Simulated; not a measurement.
## Single-point calculation of P$_{2}$

The run: single-point calculation of P$_{2}$. Method and program: B2PLYP/6-31G*, RKS.

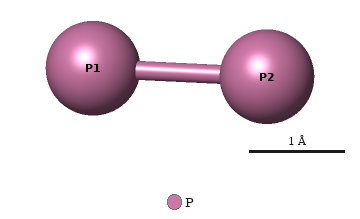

*The structure as given in the input (ball-and-stick view, seen at a tilt; atoms are numbered from 1 in the order of the input).*

**The input**
```yaml
crystal:
  periodic: [false, false, false]
  atoms:
    - symbol: P
      position_ang: [-3.089840, 0.062690, -1.368050]
    - symbol: P
      position_ang: [-3.729920, -1.363050, -0.299160]
basis:
  gaussian:
    orbitals: "6-31G*"
    ghost_atoms: [{symbol: O, position_ang: [0.000000, 0.000000, -0.788240]}, {symbol: Ge, position_ang: [0.000000, 0.000000, 0.788240]}]
total_charge: 0
hamiltonian:
  xc: {name: B2PLYP}
correlation:
  frozen_orbitals: {P: 5}
```

Run on 1 thread of Intel Xeon @ 2.50GHz (Skylake/Cascade Lake), 189 GiB of memory available, shared host.

Run as:
```bash
dft run run.yaml --threads 1 --pin off --max-ram 2610MiB --events-out events.jsonl --progress --plain --runs-dir runs
```

**What the program printed**
```
Functional definition: B2PLYP
  name "B2PLYP"
  parameter a = 0.53
  parameter c = 0.27
  exchange = (1 - a)*b88_x + a*exact_x
  correlation = (1 - c)*lyp_c + c*(mp2_os + mp2_ss)
616 factors; integrals over basis functions are off by at most 1.5e-3 eV
mean field evaluation 1: about -18566.6255 eV, gradient 7.1e0 eV
mean field evaluation 2: about -18566.6346 eV, gradient 7.1e0 eV
mean field evaluation 4: about -18566.8092 eV, gradient 3.3e-1 eV
mean field evaluation 8: about -18566.8099 eV, gradient 9.8e-3 eV
mean field evaluation 16: about -18566.8099 eV, gradient 1.2e-6 eV
mean field -18566.80992980 eV, -682.3176798843 hartree, gradient 1.2e-6 eV, S^2 0.000000; 0 other end points of the search recorded, 0 dependent functions left out
10 core orbitals not correlated: weight in the atoms' cores, before any rotation towards them, 1.000 or more for the frozen orbitals, at most 0.000 for the correlated occupied ones
reference -18566.81005629 eV, -682.3176845328 hartree; 5, 5 occupied and 73, 73 virtual orbitals, 616 factors
second order -7.84664064 eV of doubles, -0.00000000 eV of singles
Total energy: -18568.92864926 eV, -682.3955413885 hartree
```

**Summary**

| quantity | value |
| --- | --- |
| outcome | converged |
| total energy | −682.395541 hartree |
| SCF energy | −682.317685 hartree |
| basis functions | 88 |
| SCF solution under orbital rotations | stable |
| wall time | 7.5 s |
| peak memory | 0.14 GiB |
